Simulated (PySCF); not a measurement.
C₆H₁₅BP₂

```xyz
24

B    -1.6635    1.2636   -1.2424
P    -0.5679    0.6331    0.2464
P    -0.9161    1.5469    2.1951
C     1.1999    0.9390    0.0458
C     2.1068    0.0178   -0.2562
C     3.5500    0.3016   -0.4935
C    -0.6488   -1.1377    0.6854
C    -1.9890   -1.8098    0.5798
C    -0.9202   -2.1315   -0.4078
H    -2.7899    1.0561   -0.9127
H    -1.2978    0.6397   -2.1859
H    -1.3971    2.4243   -1.3060
H    -2.2967    1.4451    2.0353
H    -0.8937    2.8222    1.6331
H     1.4772    1.9864    0.1063
H     1.8135   -1.0204   -0.3429
H     3.7603    1.3658   -0.4203
H     3.8404   -0.0500   -1.4831
H     4.1609   -0.2314    0.2353
H     0.0046   -1.4347    1.5000
H    -2.2513   -2.5460    1.3255
H    -2.8226   -1.2153    0.2350
H    -1.0367   -1.7500   -1.4116
H    -0.4342   -3.0949   -0.3529
```

Geometry: GFN2-xTB.

Computed with PBE0/pcSseg-1, SCF density, gas phase, non-relativistic (PySCF 2.14.0).

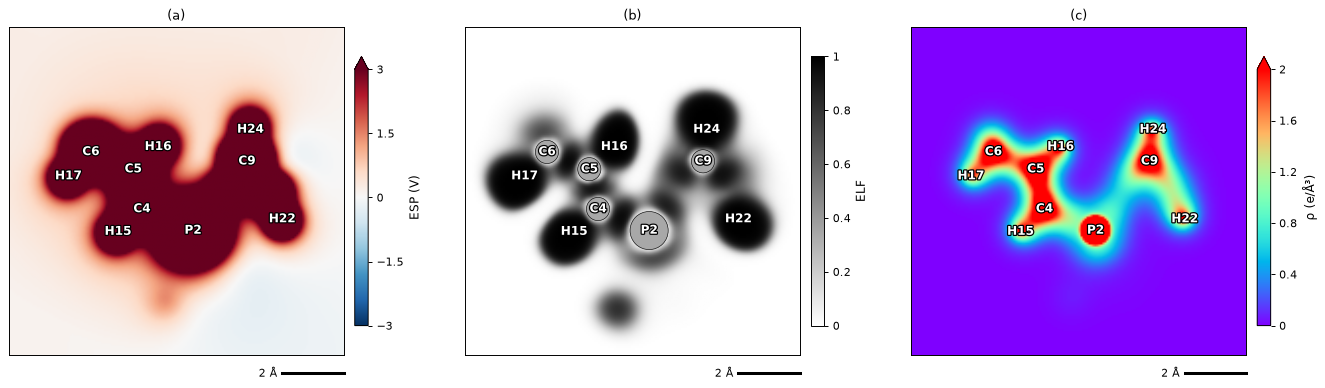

Figure 1. (a) molecular electrostatic potential; (b) electron localisation function; (c) electron density on the plane of atoms P2, C4 and C5. Grey discs cover the atomic cores in the ELF map.

**Interpret the plot.**

- Atoms in the plane: P, C and H.
- C–C (1.33 Å): the density is about 2.3 e/Å³ at the midpoint; the ELF peaks at about 0.90 between the atoms; a multiple bond.
- C–P (1.81 Å): the density is about 1.2 e/Å³ at the midpoint; the ELF peaks at about 0.95 between the atoms; localised, covalent bonding.
- C–H (1.09 Å): ρ at the midpoint is about 2 e/Å³; the ELF climbs to about 1 towards the hydrogen, as it does in any bond to H: a covalent bond by its length.
- C–C (1.49 Å): ρ is about 1.7 e/Å³ halfway; the ELF peaks at about 0.95 between the atoms (a shared electron pair).
- The potential has no marked negative region in this plane.

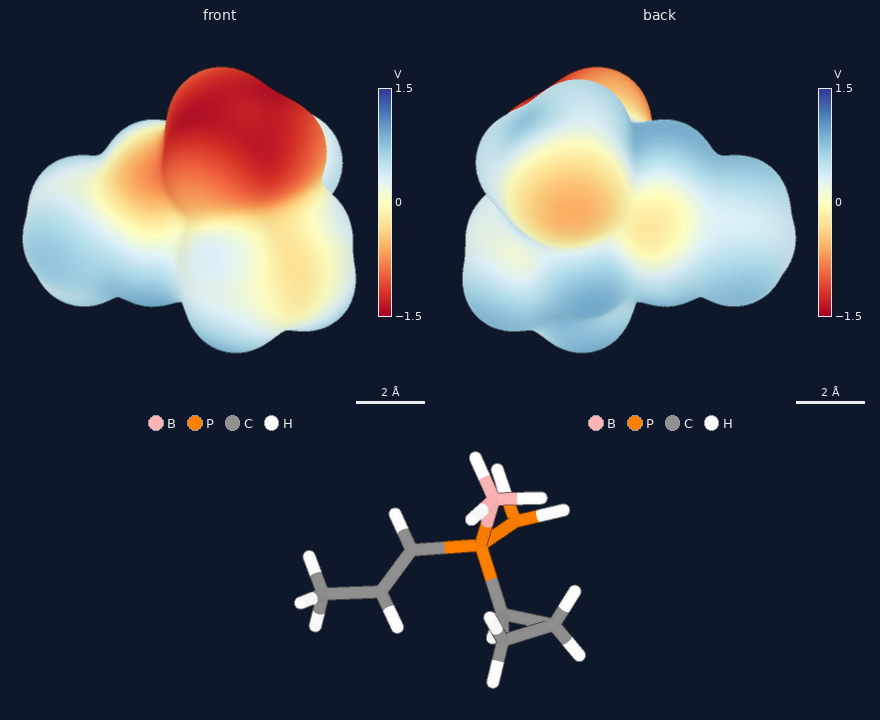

Figure 2. The electrostatic potential painted on the density surface at 0.001 e/bohr³, seen from the front and from behind; red is negative and blue positive. The bare structure is drawn below in the same view.

**Describe the electrostatic potential map.**

The most negative region (about −1.4 V, or −32 kcal/mol for a unit charge) lies over H12, the most positive (about +0.9 V, or +21 kcal/mol for a unit charge) over the H and P atoms.

**What dipole moment does the calculation give?**

Its dipole moment is 4.35 D.

Time and hardware: the PBE0/pcSseg-1 NMR shielding run behind this (24 atoms in its input) needed 1.8 min of wall time on one thread of Arm Neoverse N1, with a peak memory of 1.1 GiB. The host was shared with other jobs.
